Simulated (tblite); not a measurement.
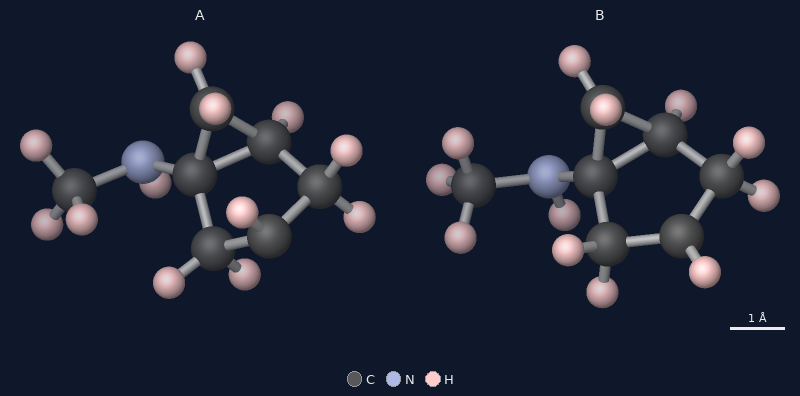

Two geometries of C$_{7}$H$_{12}$N (multiplicity 2), drawn at one scale. One is the start of a relaxation, the other its converged end. The picture is a ball-and-stick view, seen at a tilt.

The calculation used GFN2-xTB geometry optimisation, gas phase in tblite 0.8.0. 

Which of the two is the end point?

Structure B is the relaxed one. An H atom moves most after the best rigid fit: 1.64 Å. Largest moves by element: H 1.64 Å, C 0.42 Å, N 0.31 Å. Near-neighbour distances that change, for instance: C–C 1.533 → 1.481 Å, C–C 1.484 → 1.529 Å, C–H 1.128 → 1.089 Å, C–H 1.105 → 1.080 Å. Among the angles between lasting bonds that change: C–C–H 107.6° → 123.3°, C–C–C 98.7° → 113.2°, C–C–C 123.8° → 114.8°. Groups turn about C–N by about 55°. Over 112 geometry steps the energy falls by 31.6 kcal/mol. The run took 0.6 s on 1 thread of Arm Neoverse V2, on a shared host.
